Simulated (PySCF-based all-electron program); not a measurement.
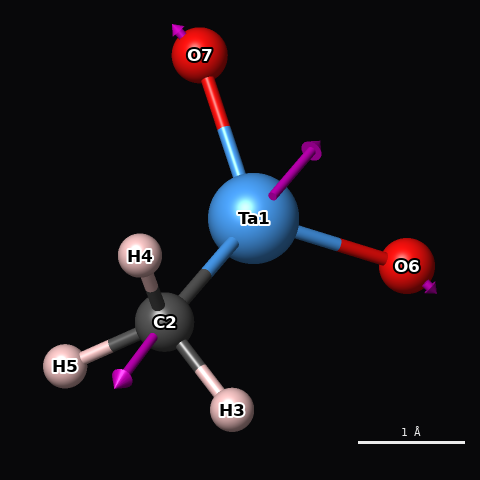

Arrows show the forces on the atoms, 0.09 Å of arrow for 1 eV/Å; forces under a tenth of the largest aren't drawn. Charge 0, singlet. Level of theory: PBE, all-electron, scalar-relativistic (Koelling-Harmon), large uncontracted Gaussian sets (PySCF-based all-electron program).

On which atom is the force largest, and how large is it?

On Ta1: 10.98 eV/Å.

Which bond do the forces act along most?

Ta1–C2, now 1.827 Å: the forces push its atoms apart, so a first step downhill lengthens it.

List the force components in the frame of the picture (x right, y up, z towards the viewer), in eV/Å.

| atom | Fx | Fy | Fz |
| --- | --- | --- | --- |
| Ta1 | 5.04 | 5.87 | −7.79 |
| C2 | −4.12 | −5.49 | 7.16 |
| H3 | −0.27 | −0.25 | 0.24 |
| H4 | −0.40 | −0.16 | 0.24 |
| H5 | −0.32 | −0.14 | 0.31 |
| O6 | 1.23 | −1.14 | −0.21 |
| O7 | −1.15 | 1.31 | 0.05 |
